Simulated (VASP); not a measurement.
# Run report: SiC, geometry relaxation

The run: geometry relaxation of SiC (Fm-3m, 2 atoms in the cell). Method and program: DFT, plane waves, PAW, settings varied from a LDA run (VASP 6.6.1).

The structure was built on a prototype by a generator. The geometry comes from this level: PBE.

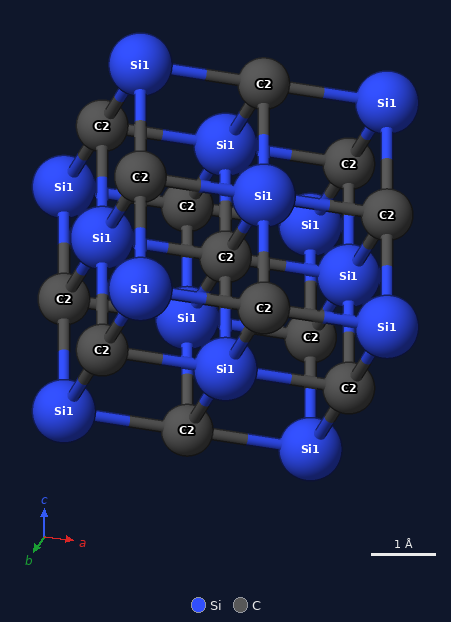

Figure 1. The input geometry (ball-and-stick view of the cell 4 times as large as that of the calculation, set on its symmetry axes, seen at an oblique angle; atoms are numbered from 1 in the order of the input).

### INCAR
```
ENCUT = 600.000000
SIGMA = 0.020000
GGA = CA
PREC = Accurate
IBRION = 2
ISMEAR = -1
NBANDS = 11
NSW = 40
LASPH = .TRUE.
LCHARG = .FALSE.
LWAVE = .FALSE.
LREAL = .FALSE.
EDIFF = 1e-05
ISIF = 5
EDIFFG = -0.05
NELM = 97
```

### KPOINTS
```
KPOINTS created by Atomic Simulation Environment
0
Gamma
10 10 10
0 0 0
```

### POSCAR
```
Si C
 1.0000000000000000
    -0.0000000000000000    2.0292109559734093    2.0292109559734093
     2.0292109559734093   -0.0000000000000000    2.0292109559734093
     2.0292109559734093    2.0292109559734093   -0.0000000000000000
 Si  C
   1   1
Cartesian
  0.0000000000000000  0.0000000000000000 -0.0000000000000000
  2.0292109559734093  2.0292109559734093  2.0292109559734093
```

Hardware: 1 CPU thread, shared host.

Command:
```bash
mpirun -np 1 vasp_std
```

### OSZICAR
```
N       E                     dE             d eps       ncg     rms          rms(c)
DAV:   1     0.264591172223E+01    0.26459E+01   -0.45067E+03  1098   0.717E+02
DAV:   2    -0.162266886315E+02   -0.18873E+02   -0.17404E+02  1286   0.113E+02
DAV:   3    -0.168033648826E+02   -0.57668E+00   -0.57498E+00  1260   0.151E+01
DAV:   4    -0.168051099497E+02   -0.17451E-02   -0.17448E-02  1169   0.975E-01
DAV:   5    -0.168051143819E+02   -0.44322E-05   -0.44326E-05  1243   0.454E-02    0.838E+00
DAV:   6    -0.153156277833E+02    0.14895E+01   -0.54147E+00  1112   0.104E+01    0.351E+00
DAV:   7    -0.152937177763E+02    0.21910E-01   -0.31530E-01  1193   0.328E+00    0.146E+00
DAV:   8    -0.152885160189E+02    0.52018E-02   -0.18198E-02  1079   0.749E-01    0.356E-01
DAV:   9    -0.152870777724E+02    0.14382E-02   -0.79275E-03  1088   0.397E-01    0.134E-01
DAV:  10    -0.152869396541E+02    0.13812E-03   -0.86158E-04  1085   0.149E-01    0.663E-02
DAV:  11    -0.152869378039E+02    0.18502E-05   -0.20058E-05   978   0.373E-02
   1 F= -.15286938E+02 E0= -.15286250E+02  d E =-.152869E+02
```

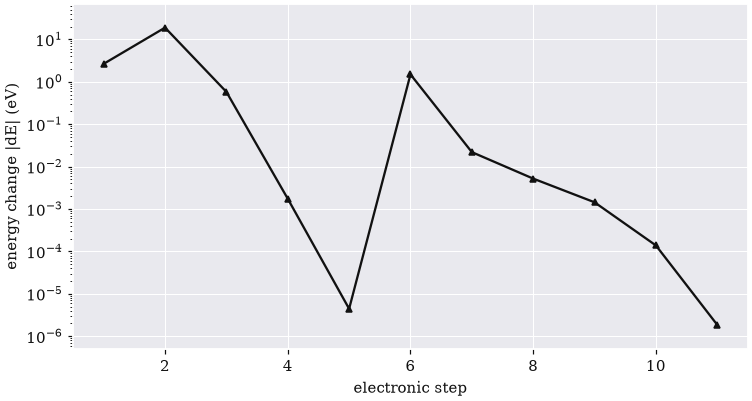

Figure 2. Convergence of the self-consistent field: energy change |dE| against the electronic step. It takes 11 electronic steps. The density is held fixed in the first few steps, and dE rises again when its update begins.

### Parts of OUTCAR
```
k-points           NKPTS =     47   k-points in BZ     NKDIM =     47   number of bands    NBANDS=     11

   NELECT =       8.0000    total number of electrons

   dimension x,y,z NGX =    24 NGY =   24 NGZ =   24
   dimension x,y,z NGXF=    48 NGYF=   48 NGZF=   48

  energy-cutoff  :      600.00
  volume of cell :       16.71
      direct lattice vectors                 reciprocal lattice vectors
     0.000000000  2.029210956  2.029210956    -0.246401193  0.246401193  0.246401193
     2.029210956  0.000000000  2.029210956     0.246401193 -0.246401193  0.246401193
     2.029210956  2.029210956  0.000000000     0.246401193  0.246401193 -0.246401193

 k-points in reciprocal lattice and weights: KPOINTS created by Atomic Simulation Env
   0.00000000  0.00000000  0.00000000       0.001
   0.10000000  0.00000000  0.00000000       0.008
   0.20000000  0.00000000  0.00000000       0.008
   0.30000000  0.00000000  0.00000000       0.008
   0.40000000  0.00000000  0.00000000       0.008
   0.50000000  0.00000000  0.00000000       0.004
   0.10000000  0.10000000  0.00000000       0.006
   0.20000000  0.10000000  0.00000000       0.024
   0.30000000  0.10000000  0.00000000       0.024
   0.40000000  0.10000000  0.00000000       0.024
   0.50000000  0.10000000  0.00000000       0.024
  -0.40000000  0.10000000  0.00000000       0.024
  -0.30000000  0.10000000  0.00000000       0.024
  -0.20000000  0.10000000  0.00000000       0.024
  -0.10000000  0.10000000  0.00000000       0.012
   0.20000000  0.20000000  0.00000000       0.006
   0.30000000  0.20000000  0.00000000       0.024
   0.40000000  0.20000000  0.00000000       0.024
   0.50000000  0.20000000  0.00000000       0.024
  -0.40000000  0.20000000  0.00000000       0.024
  -0.30000000  0.20000000  0.00000000       0.024
  -0.20000000  0.20000000  0.00000000       0.012
   0.30000000  0.30000000  0.00000000       0.006
   0.40000000  0.30000000  0.00000000       0.024
   0.50000000  0.30000000  0.00000000       0.024
  -0.40000000  0.30000000  0.00000000       0.024
  -0.30000000  0.30000000  0.00000000       0.012
   0.40000000  0.40000000  0.00000000       0.006
   0.50000000  0.40000000  0.00000000       0.024
  -0.40000000  0.40000000  0.00000000       0.012
   0.50000000  0.50000000  0.00000000       0.003
   0.30000000  0.20000000  0.10000000       0.024
   0.40000000  0.20000000  0.10000000       0.048
   0.50000000  0.20000000  0.10000000       0.048
  -0.40000000  0.20000000  0.10000000       0.024
   0.40000000  0.30000000  0.10000000       0.024
   0.50000000  0.30000000  0.10000000       0.048
  -0.40000000  0.30000000  0.10000000       0.048
  -0.30000000  0.30000000  0.10000000       0.048
  -0.20000000  0.30000000  0.10000000       0.024
   0.50000000  0.40000000  0.10000000       0.024
  -0.40000000  0.40000000  0.10000000       0.048
  -0.30000000  0.40000000  0.10000000       0.024
  -0.40000000  0.50000000  0.10000000       0.012
  -0.40000000  0.40000000  0.20000000       0.024
  -0.30000000  0.40000000  0.20000000       0.024
  -0.30000000  0.50000000  0.20000000       0.012

 E-fermi :  12.1783

 k-point     1 :       0.0000    0.0000    0.0000
  band No.  band energies     occupation
      1      -5.9970      2.00000
      2      12.2586      0.03553
      3      12.2586      0.03553
      4      12.2586      0.03553
      5      19.7095      0.00000
      6      21.2009      0.00000
      7      21.2009      0.00000
      8      21.2009      0.00000
      9      24.7040      0.00000
     10      24.7040      0.00000
     11      24.7040      0.00000

 k-point     2 :       0.1000    0.0000    0.0000
  band No.  band energies     occupation
      1      -5.7555      2.00000
      2      11.0074      2.00000
      3      12.1168      1.91190
      4      12.1168      1.91190
      5      19.8918      0.00000
      6      21.1232      0.00000
      7      21.5085      0.00000
      8      21.5085      0.00000
      9      22.9822      0.00000
     10      22.9822      0.00000
     11      24.5215      0.00000

 k-point     3 :       0.2000    0.0000    0.0000
  band No.  band energies     occupation
      1      -5.0347      2.00000
      2       8.3390      2.00000
      3      11.8026      2.00000
      4      11.8026      2.00000
      5      19.2047      0.00000
      6      20.3045      0.00000
      7      20.3045      0.00000
      8      22.2296      0.00000
      9      23.6211      0.00000
     10      23.6211      0.00000
     11      24.0869      0.00000

 k-point     4 :       0.3000    0.0000    0.0000
  band No.  band energies     occupation
      1      -3.8493      2.00000
      2       5.3922      2.00000
      3      11.4995      2.00000
      4      11.4995      2.00000
      5      18.6072      0.00000
      6      18.7625      0.00000
      7      18.7625      0.00000
      8      22.3855      0.00000
      9      24.8396      0.00000
     10      25.8252      0.00000
     11      25.8252      0.00000

 k-point     5 :       0.4000    0.0000    0.0000
  band No.  band energies     occupation
      1      -2.2464      2.00000
      2       2.6376      2.00000
      3      11.3069      2.00000
      4      11.3069      2.00000
      5      17.7693      0.00000
      6      17.7693      0.00000
      7      18.2973      0.00000
      8      21.8709      0.00000
      9      26.2205      0.00000
     10      28.4076      0.00000
     11      28.4076      0.00000

 [... the levels of 41 k-points are left out ...]

 k-point    47 :      -0.3000    0.5000    0.2000
  band No.  band energies     occupation
      1       1.5533      2.00000
      2       3.7686      2.00000
      3       5.2162      2.00000
      4       5.3827      2.00000
      5      15.9787      0.00000
      6      20.0081      0.00000
      7      20.9455      0.00000
      8      23.9133      0.00000
      9      27.6131      0.00000
     10      28.9700      0.00000
     11      35.3821      0.00000

  Total       -0.8760584     -0.8760584     -0.8760584      0.0000000      0.0000000      0.0000000
  in kB      -83.9908611    -83.9908611    -83.9908611      0.0000000      0.0000000      0.0000000
  external PRESSURE =     -83.9908611 kB  Pullay stress =       0.0000000 kB

 POSITION                                       TOTAL-FORCE (eV/Angst)
 -----------------------------------------------------------------------------------
      0.00000      0.00000      0.00000        -0.000000     -0.000000      0.000000
      2.02921      2.02921      2.02921         0.000000      0.000000     -0.000000
 -----------------------------------------------------------------------------------
    total drift:                               -0.000000     -0.000000      0.000000

  FREE ENERGIE OF THE ION-ELECTRON SYSTEM (eV)
  ---------------------------------------------------
  free  energy   TOTEN  =       -15.2869378039 eV

  energy  without entropy=      -15.2855621455  energy(sigma->0) =      -15.28624997
```

### CONTCAR
```
Si C
   1.00000000000000
     0.0000000000000000    2.0292109559734093    2.0292109559734093
     2.0292109559734093    0.0000000000000000    2.0292109559734093
     2.0292109559734093    2.0292109559734093    0.0000000000000000
  Si              C
     1     1
Direct
     0.0000000000000000    0.0000000000000000    0.0000000000000000
     0.5000000000000000    0.5000000000000000    0.5000000000000000

  0.00000000E+00  0.00000000E+00  0.00000000E+00
  0.00000000E+00  0.00000000E+00  0.00000000E+00
```

### Summary

| quantity | value |
| --- | --- |
| outcome | converged |
| space group (tolerance 0.01 Å) | Fm-3m (225) |
| electrons treated | 8 |
| free energy | −15.2869 eV |
| Fermi energy | 12.178 eV |
| pressure | −8.40 GPa |
| final volume | 16.71 Å³ |
| largest force (length of the vector) at the end | under 0.001 eV/Å |
| final cell | a = 2.870 Å, b = 2.870 Å, c = 2.870 Å, α = 60.00°, β = 60.00°, γ = 60.00° |
| wall time | 9.7 s |
| peak memory | 0.12 GiB |

### Notes

Settings chosen away from the usual ones: EDIFF = 1e-05; ISIF = 5; EDIFFG = -0.05; NELM = 97. The cell is under a tension of 8.4 GPa at this level, so it is not at its equilibrium volume.

Hardware: one MPI rank of Intel Xeon Platinum 8488C. The machine was shared with other jobs.
